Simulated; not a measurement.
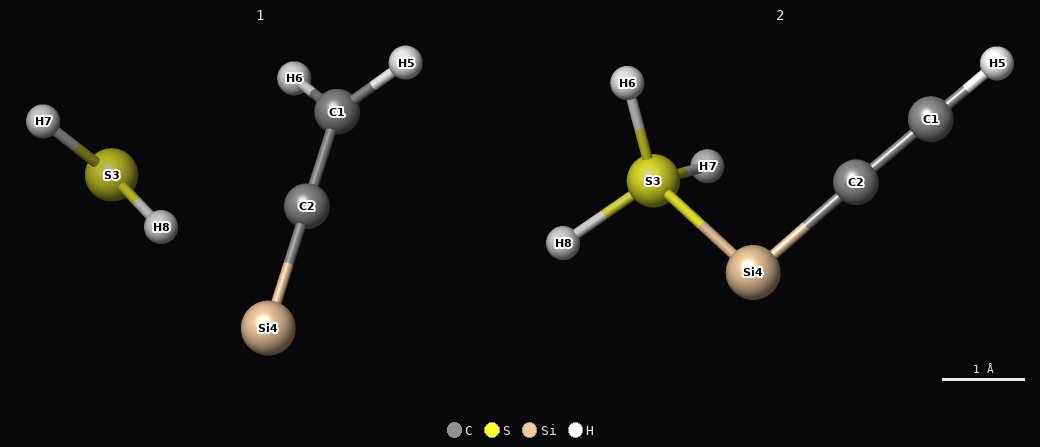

Two geometries of C2H4SSi, drawn at one scale. One is the start of a relaxation, the other its converged end. A ball-and-stick model, seen at a tilt.

Computed with RKS PBE-D4/def2-SVP. Settings: force threshold 0.03 eV/Å; at most 250 steps.

> Which of the two is the end point?

Structure 1 is the relaxed one. After 49 accepted moves (52 points after the start) the energy has fallen by 493.9 kJ/mol. Largest force component: 4.9 eV/Å at the start, 0.013 eV/Å at the end. The line search rejected the trial steps at points 17, 23, 42 of the run, counted from 0. The forces were under the threshold at step 7 (counted from 0), but the run went on from there. H6 moves most after the best rigid fit: 2.33 Å. Largest moves by element: H 2.33 Å, Si 1.25 Å, S 1.20 Å, C 1.00 Å. Among the contacts that change: C1–H6 3.873 → 1.112 Å, S3–Si4 2.155 → 4.410 Å, S3–H6 1.360 → 2.878 Å, C1–C2 1.204 → 1.336 Å. New bonds form, among them: C1–H6 (3.87 → 1.11 Å). Bonds break, among them: S3–H6 (1.36 → 2.88 Å), S3–Si4 (2.16 → 4.41 Å). Among the angles between lasting bonds that change: C2–C1–H5 179.9° → 122.4°, H7–S3–H8 111.0° → 91.4°. Cost: 57 s on 2 threads of Arm Neoverse V2, on a shared host.
